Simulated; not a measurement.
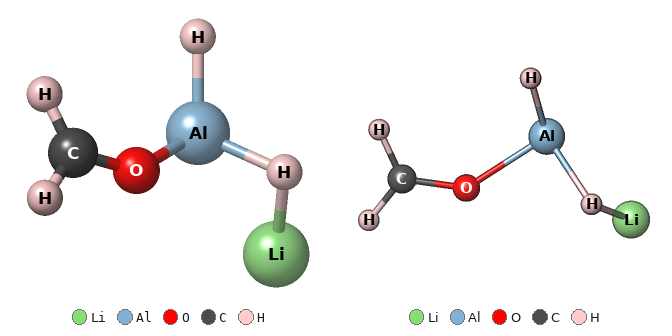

Both panels show the same species.

Computed geometry: PBE0-D4/def2-TZVP optimisation. No frequency run is at hand to confirm it as a minimum.

Description:

Formula CH4AlLiO. The point group is C1. Coordination: 1 Al trigonal pyramidal; 1 O bent; 1 C trigonal planar.

More results for the same structure follow; atom numbers are the same in all pictures, views and colours differ.

**Electronic properties**

No frequency run is at hand to confirm it as a minimum. Properties computed with RKS PBE0-D4/def2-TZVPP.

Predict the main results.

- HOMO energy (Kohn–Sham orbital): −3.90 eV
- LUMO energy (Kohn–Sham orbital): −1.83 eV
- HOMO–LUMO gap: 2.07 eV
- dispersion correction: −10.3 kJ/mol

**Dipole moment**

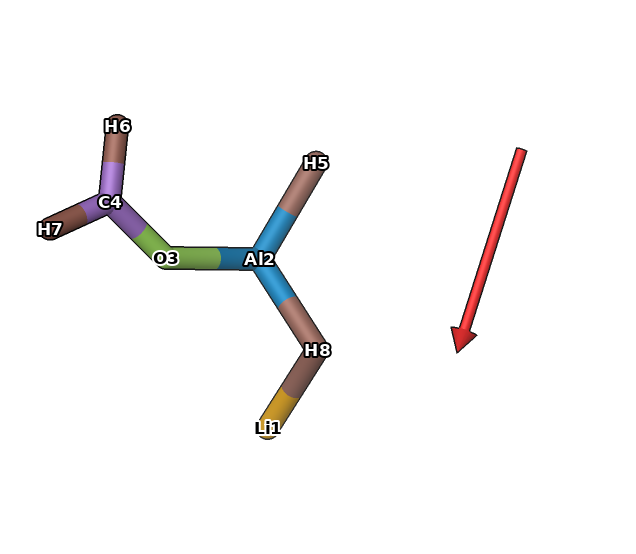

The arrow beside the molecule shows the direction of the dipole moment, from the negative to the positive end (its length means nothing). No frequency run is at hand to confirm it as a minimum. Method: RKS PBE0-D4/def2-TZVP.

Question: How large is the dipole moment?

Answer: 4.53 D; it points from the side of H5 to the side of Li1 (the outermost atoms at the two ends).

**Charges**

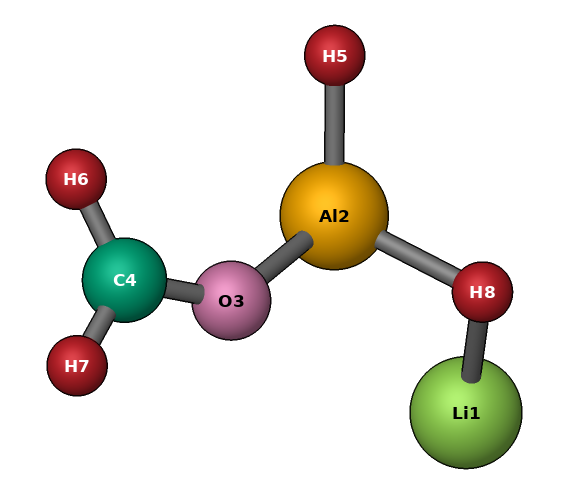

The questions are on Mulliken charges. No frequency run is at hand to confirm it as a minimum. Level of theory: RKS PBE0-D4/def2-TZVP.

Question: Which atom carries the highest charge (most positive or least negative)?

Answer: Li1 (0.55 e).

Question: And the lowest?

Answer: H8 (−0.26 e).

List the Mulliken charges.

```csv
atom,value (e)
Li1,0.55
Al2,−0.16
O3,−0.20
C4,−0.04
H5,−0.14
H6,0.12
H7,0.13
H8,−0.26
```

Mulliken values depend strongly on the basis set and can even reverse the polarity of a bond.

Wall times with 8 atoms in the input: PBE0-D4/def2-TZVPP, 2.2 s; PBE0-D4/def2-TZVP, 34 s. They ran on 2 threads of Intel Xeon Platinum 8375C. Launch command: `dft run in.yaml --threads 2 --pin off --events-out ev --progress --plain --max-ram 4352MiB`. The times give a sense of scale, and aren't a controlled comparison. The hosts were shared, and the program was a development build.
